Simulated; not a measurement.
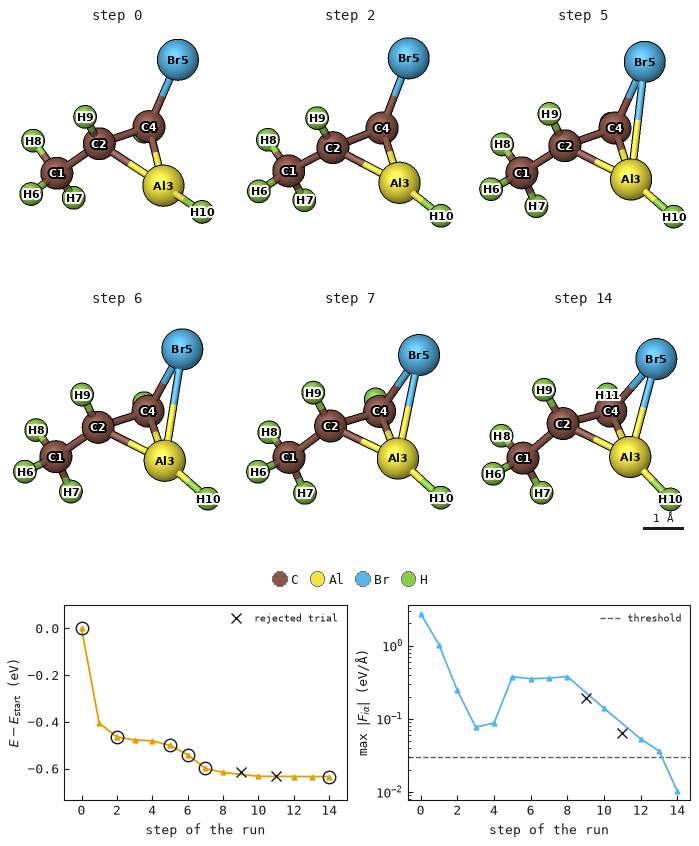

Frames of a relaxation of C$_{3}$H$_{6}$AlBr (coarse preliminary run), marked on the history of the run. Style: ball-and-stick. Shown at a tilt.

The start comes from a force field.

The calculation used RKS PBE-D4/def2-SVP. Settings: force threshold 0.03 eV/Å; at most 200 steps.

Question: Describe the path.

Answer: The atom that moves furthest after the best rigid fit is Br5 (0.63 Å). By element the largest moves are Br 0.63 Å, H 0.51 Å, Al 0.36 Å, C 0.18 Å. Some distances before and after: Al3–Br5 3.250 → 2.589 Å, C4–Br5 1.943 → 2.074 Å, Al3–H10 1.634 → 1.584 Å, C1–H7 1.069 → 1.113 Å. Bond angles that change, for instance: Al3–C4–H11 120.8° → 161.2°, Al3–C4–Br5 115.6° → 80.6°, C2–Al3–H10 146.1° → 160.2°. After 12 accepted moves (14 points after the start) the energy has fallen by 0.634 eV. Largest force component: 2.7 eV/Å at the start, 0.01 eV/Å at the end. The line search rejected the trial steps at points 9, 11 of the run, counted from 0. From step 0 to 2: Al3 moves most (0.22 Å), energy −0.464 eV. From step 2 to 5: Br5 moves most (0.25 Å), energy −0.036 eV. From step 5 to 6: Br5 moves most (0.19 Å), energy −0.040 eV. From step 6 to 7: Br5 moves most (0.19 Å), energy −0.059 eV. From step 7 to 14: Br5 moves most (0.15 Å), energy −0.035 eV.

```tsv
step	E − E(0), eV	largest force component, eV/Å	note
0	0.0000	2.7273	
1	-0.4052	1.0273	
2	-0.4642	0.2439	
3	-0.4773	0.0767	
4	-0.4810	0.0872	
5	-0.5004	0.3735	
6	-0.5399	0.3520	
7	-0.5991	0.3586	
8	-0.6163	0.3771	
9	-0.6157	0.1937	rejected
10	-0.6325	0.1387	
11	-0.6313	0.0641	rejected
12	-0.6335	0.0530	
13	-0.6339	0.0361	
14	-0.6340	0.0101
```

The run behind this (11 atoms in its input) took 29 s on 4 threads of Arm Neoverse V1. Command: `dft run in.yaml --threads 4 --pin off --events-out ev --progress --plain --max-ram 10444MiB`. The host was shared, and the program was a development build.
